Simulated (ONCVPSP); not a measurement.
# Run report: Tc, pseudopotential generation

Technetium (Tc, Z = 43), core [Kr], reference valence 4d5 5s1 (an ion of charge +1), valence charge 7. Level asked for: ONCV potential, LDA (Perdew-Wang 92), fully relativistic, made with ONCVPSP 4.0.1.

### The input
```
# ATOM AND REFERENCE CONFIGURATION
# atsym  z   nc   nv     iexc    psfile
  Tc 43.00    8    2  -001012      upf
#
#   n    l    f
    1    0    2.00
    2    0    2.00
    2    1    6.00
    3    0    2.00
    3    1    6.00
    3    2   10.00
    4    0    2.00
    4    1    6.00
    4    2    5.00
    5    0    1.00
#
# PSEUDOPOTENTIAL AND OPTIMIZATION
# lmax
    2
#
#   l,   rc,      ep,       ncon, nbas, qcut
    0    2.85    0.00    4    9    3.00
    1    2.45    0.30    4    9    3.40
    2    2.00    0.00    4    9    6.30
#
# LOCAL POTENTIAL
# lloc, lpopt,  rc(5),   dvloc0
    4    5    1.70    3.00
#
# VANDERBILT-KLEINMAN-BYLANDER PROJECTORs
# l, nproj, debl
    0    2    1.20
    1    2    1.10
    2    1    2.40
#
# MODEL CORE CHARGE
# icmod, fcfact, rcfact
    3    3.50    1.65
#
# LOG DERIVATIVE ANALYSIS
# epsh1, epsh2, depsh
   -2.00    5.00    0.02
#
# OUTPUT GRID
# rlmax, drl
    6.00    0.01
#
# TEST CONFIGURATIONS
# ncnf
    4
# nvcnf
#   n    l    f
    2
    4    2    5.00
    5    0    2.00
#
    2
    4    2    5.00
    5    0    0.00
#
    2
    4    2    4.00
    5    0    0.00
#
    3
    4    2    5.00
    5    0    1.00
    5    1    1.00
#
```

Hardware: 1 CPU thread, shared host.

Run as:
```bash
oncvpspr.x < Tc.dat > Tc.out
```

### The program's output (extracts)
```
ONCVPSP  (Optimized Norm-Conservinng Vanderbilt PSeudopotential)
relativistic version 4.0.1

#   n    l    f        energy (Ha)
    1    0    2.00    -7.6576893D+02
    2    0    2.00    -1.0949665D+02
    2    1    6.00    -9.6721237D+01    -1.0105984D+02
    3    0    2.00    -1.9283770D+01
    3    1    6.00    -1.5312943D+01    -1.6039040D+01
    3    2   10.00    -9.4102352D+00    -9.5499550D+00
    4    0    2.00    -2.9763086D+00
    4    1    6.00    -1.9139248D+00    -2.0239917D+00
    4    2    5.00    -5.2134698D-01    -5.3228776D-01
    5    0    1.00    -4.3060346D-01

Reference configufation results
  iterations    21
  all-electron total energy (Ha)   -4.28162638D+03

Begin loop to  construct optimized pseudo wave functions
and semi-local pseudopoentials for all angular momenta

   Wellstate for l =  0  n =  7 kap= -1
     eigenvalue =   0.7694
     asymptotic potential =   1.2694
     half-point radius =  6.1067

Calculating optimized projector #   1

 for l=   0

    Fraction of norm inside rc  0.485350
    Optimizing pswf for qcut=   3.00 a_B^-1,  ecut=   4.51 Ha
    Residual kinetic energy error=  5.86D-05 Ha
 ERROR pspot:  first pseudo wave function has node,          program will stop
 ERROR pspot: try changing psp parameters for this l
```

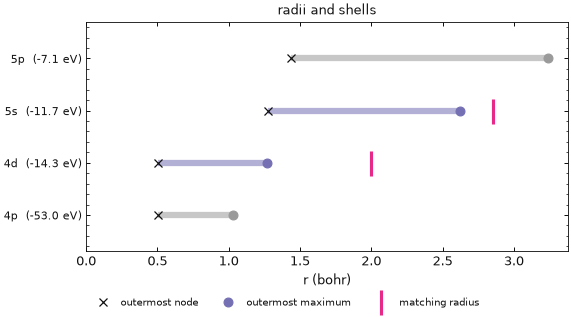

**Figure 1.** Outer shells of the all-electron reference atom: each bar runs from the outermost node (or the nucleus) to the outermost maximum of u(r); the tick is the radius chosen for the pseudo-wave. Shells without a tick have no pseudo-wave of their own. Levels, nodes and maxima are from ld1.x, scalar-relativistic.

- Radii against the shells: 4d: 2.00 bohr, outside the maximum; 5s: 2.85 bohr, outside the maximum.

### Outcome

| quantity | value |
| --- | --- |
| outcome | ended with an error |

### What went wrong

The generator stopped with the message “ERROR pspot: first pseudo wave function has node, program will stop”. In words: the optimised pseudo-wave of the first projector has a node, so the radial equation cannot be inverted for a potential. It was at work on the s channel when it stopped.

Cost: the ONCVPSP run behind this lasted 0.39 s of wall time on one thread (processor not recorded).
